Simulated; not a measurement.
# SiH5O: geometry relaxation

System: SiH5O, multiplicity 2.
Method: UKS r2SCANh-D4/def2-SVP.

The input holds or restrains some coordinates. It belongs to a series of runs on one base structure; here: pulled along the bonds that form and break, towards end B. Figures and captions count atoms from 1; the log counts them from 0 in places.

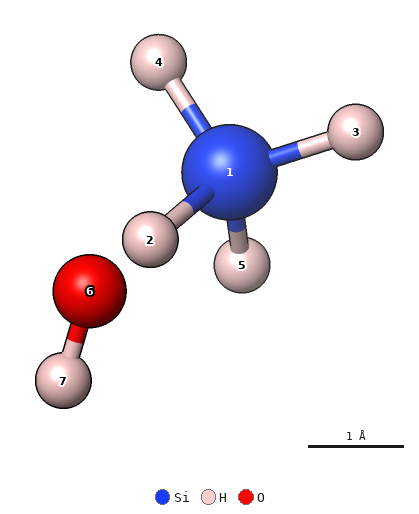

Fig. 1: The structure as given in the input (ball-and-stick view, seen at a tilt; atoms are numbered from 1 in the order of the input). Bond lengths as drawn: H–O 1.01 Å and H–Si 1.46 to 1.71 Å.

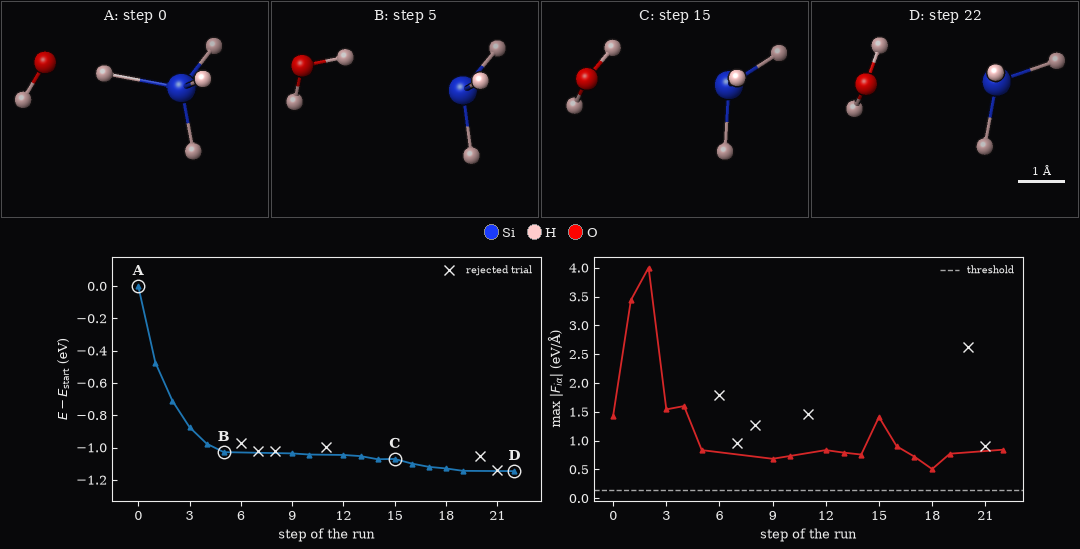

Fig. 2: Frames of the restrained relaxation (ball-and-stick view, seen at a tilt) above the curves, on which the letters mark them (the first geometry is step 0 here and step 1 in the log).

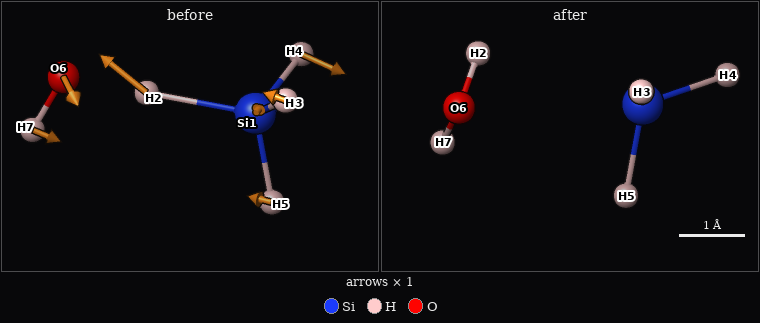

Fig. 3: Before (left) and after (right) the restrained relaxation, at one scale (ball-and-stick view, seen at a tilt). The orange arrows give the displacements, at true length. H2 moves most after the best rigid fit: 0.97 Å. By element the largest moves are H 0.97 Å, O 0.67 Å, Si 0.27 Å. Among the contacts that change: Si1–H2 1.710 → 2.663 Å, H2–O6 1.310 → 0.984 Å, O6–H7 1.010 → 0.965 Å, Si1–H4 1.459 → 1.496 Å. New bonds form: H2–O6 (1.31 → 0.98 Å). Among the angles that change: H3–Si1–H5 109.5° → 112.2°. Over 22 geometry steps the energy falls by 1.146 eV. The largest force component goes from 1.4 to 0.84 eV/Å. The line search rejected the trial steps at points 6, 7, 8, 11, 20, 21 (counted from 0) and went back. (Atoms are counted from 1 in the order of the input.)

The input that produced these results follows, with the program's output.

### Input
```yaml
crystal:
  periodic: [false, false, false]
  atoms:
    - { symbol: Si, position_ang: [0.0, 0.0, 0.0] }
    - { symbol: H, position_ang: [0.0, 0.0, 1.71] }
    - { symbol: H, position_ang: [1.3768, 0.0, -0.4862] }
    - { symbol: H, position_ang: [-0.6877, 1.1914, -0.4862] }
    - { symbol: H, position_ang: [-0.6877, -1.1914, -0.4862] }
    - { symbol: O, position_ang: [0.0, 0.0, 3.02] }
    - { symbol: H, position_ang: [-0.5144, -0.8011, 3.3571] }
magnetization:
  spin_polarized: true
  initial_magnetization: 1
basis:
  gaussian: { orbitals: def2-SVP }
hamiltonian:
  xc: r2scanh
  dispersion: d4
relax:
  f_tol: 0.15
  max_steps: 25
  restrain:
    - { distance: [1, 5], at: 1.01, k: 30.0 }
    - { distance: [0, 1], at: 2.66, k: 30.0 }
```

Launched with:
```bash
dft run input.yaml --threads 2 --pin off --max-ram 3072MiB --backend cpu --events-out ev --progress --plain --runs-dir out
```

### Output
```
The last accepted step is kept in [file] (removed where the run ends without a failure and the disk answers)
Engine: dft, aarch64-unknown-linux-gnu
Functional definition: r2SCANh
  parameter a = 0.1
  parameter k0 = 0.174
  parameter k1 = 0.065
  parameter a1 = 4.9479
  exchange = (1 - a)*r2scan_x(k0 = k0, k1 = k1, a1 = a1) + a*exact_x
  correlation = r2scan_c
591 factors; integrals over basis functions are off by at most 5.8e-4 eV
mean field evaluation 1: about -9992.8985 eV, gradient 3.2e1 eV
mean field evaluation 2: about -9961.8813 eV, gradient 8.4e1 eV
mean field evaluation 4: about -9996.8378 eV, gradient 4.7e0 eV
mean field evaluation 8: about -9996.9670 eV, gradient 8.2e-2 eV
mean field evaluation 16: about -9996.9671 eV, gradient 2.8e-5 eV
mean field -9996.96706077 eV, -367.3817632958 hartree, gradient 2.8e-5 eV, S^2 0.760924; 2 other end points of the search recorded, 0 dependent functions left out
the calculation of the forces begins
reference -9996.96706971 eV, -367.3817636241 hartree; 14, 13 occupied and 43, 44 virtual orbitals, 591 factors
relax step   1: F+E_penalty+E_count = -9996.98423479 eV  Δ(F+E_penalty+E_count) = +0.000e0 eV  max|allowed force component| = 1.434e0 eV/Å  E_restraint = 14.88750000 eV  max|allowed force component, restraints' pulls added| = 3.893e1 eV/Å  Δτ_max = 0.0000 Å  (39 SCF iters, accepted)
  distance H 1 - O 5 = 1.3100 Å
  distance Si 0 - H 1 = 1.7100 Å
these checks for a lower state are left out or cut short: starts, cluster_reference, orbital_swaps, neighbouring_geometries, increment
591 factors; integrals over basis functions are off by at most 9.1e-4 eV
mean field -9997.43912343 eV, -367.3991112783 hartree, gradient 1.2e-5 eV, S^2 0.757141; 0 other end points of the search recorded, 0 dependent functions left out
[... from here on the field's lines of each further geometry are left out, up to the last ...]
relax step   2: F+E_penalty+E_count = -9997.45791429 eV  Δ(F+E_penalty+E_count) = -4.737e-1 eV  max|allowed force component| = 3.438e0 eV/Å  E_restraint = 5.47439816 eV  max|allowed force component, restraints' pulls added| = 2.449e1 eV/Å  Δτ_max = 0.1948 Å  (34 SCF iters, accepted)
relax step   3: F+E_penalty+E_count = -9997.69511458 eV  Δ(F+E_penalty+E_count) = -2.372e-1 eV  max|allowed force component| = 4.003e0 eV/Å  E_restraint = 1.13075905 eV  max|allowed force component, restraints' pulls added| = 6.974e0 eV/Å  Δτ_max = 0.1949 Å  (30 SCF iters, accepted)
relax step   4: F+E_penalty+E_count = -9997.85830742 eV  Δ(F+E_penalty+E_count) = -1.632e-1 eV  max|allowed force component| = 1.542e0 eV/Å  E_restraint = 0.00407937 eV  max|allowed force component, restraints' pulls added| = 1.639e0 eV/Å  Δτ_max = 0.1987 Å  (29 SCF iters, accepted)
relax step   5: F+E_penalty+E_count = -9997.96001712 eV  Δ(F+E_penalty+E_count) = -1.017e-1 eV  max|allowed force component| = 1.600e0 eV/Å  E_restraint = 0.00163376 eV  max|allowed force component, restraints' pulls added| = 1.189e0 eV/Å  Δτ_max = 0.1940 Å  (31 SCF iters, accepted)
relax step   6: F+E_penalty+E_count = -9998.01262528 eV  Δ(F+E_penalty+E_count) = -5.261e-2 eV  max|allowed force component| = 8.356e-1 eV/Å  E_restraint = 0.01059401 eV  max|allowed force component, restraints' pulls added| = 1.269e-1 eV/Å  Δτ_max = 0.2000 Å  (29 SCF iters, accepted)
relax step   7: F+E_penalty+E_count = -9997.95578239 eV  Δ(F+E_penalty+E_count) = +5.684e-2 eV  max|allowed force component| = 1.786e0 eV/Å  E_restraint = 0.00008320 eV  max|allowed force component, restraints' pulls added| = 1.697e0 eV/Å  Δτ_max = 0.1922 Å  (31 SCF iters, rejected (line search))
relax step   8: F+E_penalty+E_count = -9998.00542142 eV  Δ(F+E_penalty+E_count) = +7.204e-3 eV  max|allowed force component| = 9.643e-1 eV/Å  E_restraint = 0.00769056 eV  max|allowed force component, restraints' pulls added| = 2.591e-1 eV/Å  Δτ_max = 0.0953 Å  (29 SCF iters, rejected (line search))
relax step   9: F+E_penalty+E_count = -9998.00652518 eV  Δ(F+E_penalty+E_count) = +6.100e-3 eV  max|allowed force component| = 1.276e0 eV/Å  E_restraint = 0.00696874 eV  max|allowed force component, restraints' pulls added| = 9.188e-1 eV/Å  Δτ_max = 0.0466 Å  (29 SCF iters, rejected (line search))
relax step  10: F+E_penalty+E_count = -9998.02048485 eV  Δ(F+E_penalty+E_count) = -7.860e-3 eV  max|allowed force component| = 6.850e-1 eV/Å  E_restraint = 0.01268464 eV  max|allowed force component, restraints' pulls added| = 2.044e-1 eV/Å  Δτ_max = 0.0226 Å  (26 SCF iters, accepted)
relax step  11: F+E_penalty+E_count = -9998.02743820 eV  Δ(F+E_penalty+E_count) = -6.953e-3 eV  max|allowed force component| = 7.347e-1 eV/Å  E_restraint = 0.01021235 eV  max|allowed force component, restraints' pulls added| = 8.948e-2 eV/Å  Δτ_max = 0.0776 Å  (28 SCF iters, accepted)
relax step  12: F+E_penalty+E_count = -9997.98146271 eV  Δ(F+E_penalty+E_count) = +4.598e-2 eV  max|allowed force component| = 1.471e0 eV/Å  E_restraint = 0.00155818 eV  max|allowed force component, restraints' pulls added| = 1.640e0 eV/Å  Δτ_max = 0.1473 Å  (29 SCF iters, rejected (line search))
relax step  13: F+E_penalty+E_count = -9998.03019782 eV  Δ(F+E_penalty+E_count) = -2.760e-3 eV  max|allowed force component| = 8.359e-1 eV/Å  E_restraint = 0.00684021 eV  max|allowed force component, restraints' pulls added| = 3.427e-1 eV/Å  Δτ_max = 0.0704 Å  (28 SCF iters, accepted)
relax step  14: F+E_penalty+E_count = -9998.03718121 eV  Δ(F+E_penalty+E_count) = -6.983e-3 eV  max|allowed force component| = 7.925e-1 eV/Å  E_restraint = 0.00634154 eV  max|allowed force component, restraints' pulls added| = 3.351e-1 eV/Å  Δτ_max = 0.0732 Å  (27 SCF iters, accepted)
relax step  15: F+E_penalty+E_count = -9998.05658806 eV  Δ(F+E_penalty+E_count) = -1.941e-2 eV  max|allowed force component| = 7.585e-1 eV/Å  E_restraint = 0.00701321 eV  max|allowed force component, restraints' pulls added| = 2.765e-1 eV/Å  Δτ_max = 0.1125 Å  (29 SCF iters, accepted)
relax step  16: F+E_penalty+E_count = -9998.05497778 eV  Δ(F+E_penalty+E_count) = +1.610e-3 eV  max|allowed force component| = 1.411e0 eV/Å  E_restraint = 0.00030596 eV  max|allowed force component, restraints' pulls added| = 1.315e0 eV/Å  Δτ_max = 0.1686 Å  (30 SCF iters, accepted)
relax step  17: F+E_penalty+E_count = -9998.08339389 eV  Δ(F+E_penalty+E_count) = -2.842e-2 eV  max|allowed force component| = 9.021e-1 eV/Å  E_restraint = 0.00655313 eV  max|allowed force component, restraints' pulls added| = 3.968e-1 eV/Å  Δτ_max = 0.2000 Å  (28 SCF iters, accepted)
relax step  18: F+E_penalty+E_count = -9998.10389742 eV  Δ(F+E_penalty+E_count) = -2.050e-2 eV  max|allowed force component| = 7.223e-1 eV/Å  E_restraint = 0.01037530 eV  max|allowed force component, restraints' pulls added| = 2.098e-1 eV/Å  Δτ_max = 0.0514 Å  (25 SCF iters, accepted)
relax step  19: F+E_penalty+E_count = -9998.11372937 eV  Δ(F+E_penalty+E_count) = -9.832e-3 eV  max|allowed force component| = 5.063e-1 eV/Å  E_restraint = 0.01558851 eV  max|allowed force component, restraints' pulls added| = 3.789e-1 eV/Å  Δτ_max = 0.0273 Å  (25 SCF iters, accepted)
relax step  20: F+E_penalty+E_count = -9998.12862194 eV  Δ(F+E_penalty+E_count) = -1.489e-2 eV  max|allowed force component| = 7.728e-1 eV/Å  E_restraint = 0.01172769 eV  max|allowed force component, restraints' pulls added| = 1.424e-1 eV/Å  Δτ_max = 0.1064 Å  (29 SCF iters, accepted)
relax step  21: F+E_penalty+E_count = -9998.03806088 eV  Δ(F+E_penalty+E_count) = +9.056e-2 eV  max|allowed force component| = 2.618e0 eV/Å  E_restraint = 0.00673755 eV  max|allowed force component, restraints' pulls added| = 3.202e0 eV/Å  Δτ_max = 0.1950 Å  (30 SCF iters, rejected (line search))
relax step  22: F+E_penalty+E_count = -9998.12369164 eV  Δ(F+E_penalty+E_count) = +4.930e-3 eV  max|allowed force component| = 9.072e-1 eV/Å  E_restraint = 0.00881208 eV  max|allowed force component, restraints' pulls added| = 2.659e-1 eV/Å  Δτ_max = 0.0962 Å  (29 SCF iters, rejected (line search))
the calculation of the forces begins
reference -9998.11087735 eV, -367.4237977795 hartree; 14, 13 occupied and 43, 44 virtual orbitals, 591 factors
relax step  23: F+E_penalty+E_count = -9998.13019136 eV  Δ(F+E_penalty+E_count) = -1.569e-3 eV  max|allowed force component| = 8.428e-1 eV/Å  E_restraint = 0.01008161 eV  max|allowed force component, restraints' pulls added| = 1.082e-1 eV/Å  Δτ_max = 0.0469 Å  (26 SCF iters, accepted)
  distance H 1 - O 5 = 0.9842 Å
  distance Si 0 - H 1 = 2.6628 Å
591 factors; integrals over basis functions are off by at most 8.4e-4 eV
mean field -9998.11086839 eV, -367.4237974503 hartree, gradient 5.3e-5 eV, S^2 0.754139; 1 other end points of the search recorded, 0 dependent functions left out
the calculation of the forces begins
reference -9998.11087735 eV, -367.4237977795 hartree; 14, 13 occupied and 43, 44 virtual orbitals, 591 factors
Total energy: -9998.13020032 eV, -367.4245078857 hartree
Atom 0 at    -0.163016     0.198740    -0.076529 Å, force    -0.015807    -0.006765    -0.121004 eV/Å
Atom 1 at     0.043672     0.453370     2.565970 Å, force     0.240503    -0.842753     0.230212 eV/Å
Atom 2 at     1.320665     0.100456    -0.068758 Å, force     0.002870    -0.003121     0.004303 eV/Å
Atom 3 at    -0.631825     0.991376    -1.255447 Å, force    -0.000538    -0.004273     0.002069 eV/Å
Atom 4 at    -0.816027    -1.140466    -0.075913 Å, force     0.004046     0.001496     0.008468 eV/Å
Atom 5 at     0.292380    -0.491707     2.682887 Å, force    -0.265274     0.841900    -0.108172 eV/Å
Atom 6 at    -0.558849    -0.912868     2.856290 Å, force     0.034200     0.013516    -0.015877 eV/Å
Dipole moment:    -0.325842     0.104150     0.201289 e Å
```

### Trajectory as extended XYZ (Å, eV, eV/Å), 14 of the 23 frames kept, from step=1 to step=23
```
7
Properties=species:S:1:pos:R:3:forces:R:3 step=1 energy=-9996.98423
Si    0.0000    0.0000    0.0000    0.0060  -0.0166   0.4863
H     0.0000    0.0000    1.7100   -0.1359  -0.2119   1.4339
H     1.3768    0.0000   -0.4862    0.5848  -0.0192  -0.0648
H    -0.6877    1.1914   -0.4862   -0.3194   0.5150  -0.0749
H    -0.6877   -1.1914   -0.4862   -0.3123  -0.5411  -0.1012
O     0.0000    0.0000    3.0200   -0.6212  -0.9689  -0.5878
H    -0.5144   -0.8011    3.3571    0.7980   1.2427  -1.0913
7
Properties=species:S:1:pos:R:3:forces:R:3 step=3 energy=-9997.69512
Si    0.0009    0.0009   -0.3035   -0.0024  -0.0126   0.7403
H    -0.0082   -0.0128    2.0993   -0.1773  -0.2759  -3.1530
H     1.4163   -0.0006   -0.5033    1.0426  -0.0154  -0.3317
H    -0.7081    1.2257   -0.5034   -0.5381   0.9012  -0.3345
H    -0.7077   -1.2260   -0.5034   -0.5161  -0.8939  -0.3408
O    -0.0044   -0.0069    3.0130   -0.1220  -0.1912   4.0029
H    -0.5018   -0.7815    3.3297    0.3133   0.4878  -0.5832
7
Properties=species:S:1:pos:R:3:forces:R:3 step=4 energy=-9997.85831
Si    0.0015    0.0019   -0.4332   -0.0163  -0.0255   0.5421
H     0.0244    0.0382    2.2133   -0.1615  -0.2523   1.5423
H     1.4694   -0.0029   -0.5846    0.0323   0.0004  -0.1952
H    -0.7368    1.2707   -0.5851   -0.0155   0.0282  -0.1958
H    -0.7334   -1.2706   -0.5855   -0.0085  -0.0152  -0.1941
O    -0.0166   -0.0261    3.2104    0.4759   0.7412  -1.3608
H    -0.5215   -0.8123    3.3932   -0.3063  -0.4768  -0.1385
7
Properties=species:S:1:pos:R:3:forces:R:3 step=6 energy=-9998.01262
Si   -0.0166    0.0029   -0.2513    0.0367  -0.0348  -0.1751
H    -0.0578    0.2423    2.3994    0.2182  -0.1972   0.7598
H     1.4143   -0.0204   -0.6556    0.0411  -0.0060   0.0683
H    -0.7050    1.2112   -0.7752   -0.0531   0.0774   0.0127
H    -0.7154   -1.2389   -0.6822   -0.0247  -0.0404   0.0696
O     0.1290   -0.1633    3.2757   -0.2647   0.2285  -0.8356
H    -0.5615   -0.8348    3.3177    0.0466  -0.0276   0.1003
7
Properties=species:S:1:pos:R:3:forces:R:3 step=8 energy=-9998.00542 accepted=F
Si   -0.0145   -0.0032   -0.2834    0.0407  -0.0533   0.0440
H     0.0148    0.2246    2.3690   -0.0194  -0.3587   0.9643
H     1.4290   -0.0234   -0.6493   -0.0565  -0.0020  -0.0170
H    -0.7194    1.2268   -0.7298   -0.0086   0.0092  -0.0546
H    -0.7288   -1.2546   -0.6645    0.0265   0.0461  -0.0043
O     0.0549   -0.1077    3.2980   -0.1276   0.1422  -0.8607
H    -0.5489   -0.8637    3.2886    0.1450   0.2164  -0.0718
7
Properties=species:S:1:pos:R:3:forces:R:3 step=9 energy=-9998.00653 accepted=F
Si   -0.0154    0.0033   -0.2672    0.0487  -0.0602   0.0448
H    -0.0837    0.2716    2.3949    0.3952  -0.4975   1.1820
H     1.4255   -0.0226   -0.6309    0.0082  -0.0025   0.0065
H    -0.7096    1.2172   -0.7623   -0.0501   0.0792  -0.0681
H    -0.7192   -1.2486   -0.6544   -0.0109  -0.0174   0.0056
O     0.1517   -0.1904    3.2453   -0.3341   0.6383  -1.2761
H    -0.5624   -0.8317    3.3030   -0.0570  -0.1399   0.1053
7
Properties=species:S:1:pos:R:3:forces:R:3 step=11 energy=-9998.02744
Si   -0.0189    0.0055   -0.2401   -0.0009   0.0023  -0.0353
H    -0.0821    0.3094    2.4026    0.2145  -0.3823   0.7347
H     1.4229   -0.0250   -0.6034   -0.0021  -0.0048   0.0185
H    -0.7121    1.2130   -0.7687   -0.0049   0.0033  -0.0318
H    -0.7208   -1.2511   -0.6227    0.0039  -0.0003   0.0244
O     0.1645   -0.2141    3.1983   -0.2328   0.3841  -0.7222
H    -0.5666   -0.8388    3.2626    0.0223  -0.0023   0.0118
7
Properties=species:S:1:pos:R:3:forces:R:3 step=13 energy=-9998.03020
Si   -0.0249    0.0147   -0.2252   -0.0203   0.0233  -0.0468
H    -0.0812    0.3375    2.4159    0.3177  -0.5608   0.8359
H     1.4200   -0.0190   -0.5763   -0.0011  -0.0035   0.0224
H    -0.7174    1.2067   -0.7941    0.0086  -0.0185  -0.0267
H    -0.7169   -1.2528   -0.5905    0.0047   0.0021   0.0305
O     0.1930   -0.2606    3.1538   -0.4761   0.4786  -0.8200
H    -0.5856   -0.8275    3.2449    0.1663   0.0788   0.0046
7
Properties=species:S:1:pos:R:3:forces:R:3 step=15 energy=-9998.05659
Si   -0.0555    0.0571   -0.1777   -0.0163   0.0350  -0.0566
H    -0.0710    0.4116    2.4597    0.3028  -0.7585   0.6840
H     1.4047   -0.0173   -0.4589   -0.0278   0.0032   0.0266
H    -0.7120    1.1856   -0.9035    0.0230  -0.0518  -0.0303
H    -0.7335   -1.2423   -0.4517    0.0092   0.0272   0.0348
O     0.2283   -0.3310    3.0393   -0.4210   0.6495  -0.6284
H    -0.5739   -0.8648    3.1214    0.1300   0.0953  -0.0301
7
Properties=species:S:1:pos:R:3:forces:R:3 step=16 energy=-9998.05498
Si   -0.0820    0.1156   -0.1420   -0.1025   0.0876  -0.2000
H    -0.0772    0.4385    2.5003    0.6983  -1.4111   0.7409
H     1.3894   -0.0001   -0.3542   -0.0569   0.0350   0.0387
H    -0.6986    1.1539   -1.0454    0.1204  -0.2050   0.1036
H    -0.7456   -1.2127   -0.3157    0.0126   0.0947   0.0419
O     0.2687   -0.4173    2.9002   -1.0604   1.3035  -0.6540
H    -0.5677   -0.8790    3.0854    0.3885   0.0953  -0.0711
7
Properties=species:S:1:pos:R:3:forces:R:3 step=18 energy=-9998.10390
Si   -0.1467    0.1865   -0.1648    0.0979  -0.0824   0.0916
H    -0.0191    0.4044    2.4865    0.2844  -0.7223   0.4025
H     1.3452    0.0526   -0.1384   -0.2098   0.0862  -0.0852
H    -0.6590    1.0953   -1.2425    0.1020  -0.1685   0.0391
H    -0.8016   -1.1583   -0.1729    0.0043   0.1478  -0.0676
O     0.2971   -0.4597    2.8348   -0.3487   0.7039  -0.3370
H    -0.5290   -0.9219    3.0257    0.0698   0.0353  -0.0435
7
Properties=species:S:1:pos:R:3:forces:R:3 step=20 energy=-9998.12862
Si   -0.1714    0.2109   -0.0862    0.0308  -0.0799  -0.2164
H     0.0581    0.4350    2.5569    0.1973  -0.7512   0.2666
H     1.3147    0.1133   -0.0821   -0.0225   0.0122   0.0429
H    -0.6296    0.9889   -1.2806   -0.0118   0.0190   0.0496
H    -0.8090   -1.1371   -0.1023   -0.0029   0.0228   0.0464
O     0.2909   -0.5050    2.7206   -0.1904   0.7728  -0.1729
H    -0.5668   -0.9071    2.9022   -0.0007   0.0043  -0.0162
7
Properties=species:S:1:pos:R:3:forces:R:3 step=21 energy=-9998.03806 accepted=F
Si   -0.1784    0.2051   -0.0254   -0.0913   0.0444  -0.2823
H     0.1097    0.4795    2.6124    0.5018  -2.5820  -0.1022
H     1.3052    0.1472    0.0072    0.0436  -0.0237  -0.0024
H    -0.6197    0.9275   -1.2697    0.0124  -0.0182   0.0951
H    -0.8166   -1.1395   -0.0056    0.0087  -0.0250  -0.0243
O     0.2761   -0.5333    2.5282   -0.5967   2.6182   0.3654
H    -0.5892   -0.8875    2.7814    0.1214  -0.0138  -0.0493
7
Properties=species:S:1:pos:R:3:forces:R:3 step=23 energy=-9998.13019
Si   -0.1630    0.1987   -0.0765   -0.0158  -0.0068  -0.1210
H     0.0437    0.4534    2.5660    0.2405  -0.8428   0.2302
H     1.3207    0.1005   -0.0688    0.0029  -0.0031   0.0043
H    -0.6318    0.9914   -1.2554   -0.0005  -0.0043   0.0021
H    -0.8160   -1.1405   -0.0759    0.0040   0.0015   0.0085
O     0.2924   -0.4917    2.6829   -0.2653   0.8419  -0.1082
H    -0.5588   -0.9129    2.8563    0.0342   0.0135  -0.0159
```

### Key numbers

```csv
quantity,value
outcome,converged under the restraints of the input
total energy,−9998.1302 eV
mean-field energy,−9998.1109 eV
⟨S²⟩,0.754
"largest force (length of the vector) at the end, held atoms and coordinates included",0.906 eV/Å
hardware,"2 threads of Arm Neoverse V2, 24 GiB of memory available, shared host"
wall time,39 s (CPU time 68 s)
peak memory,0.16 GiB
```
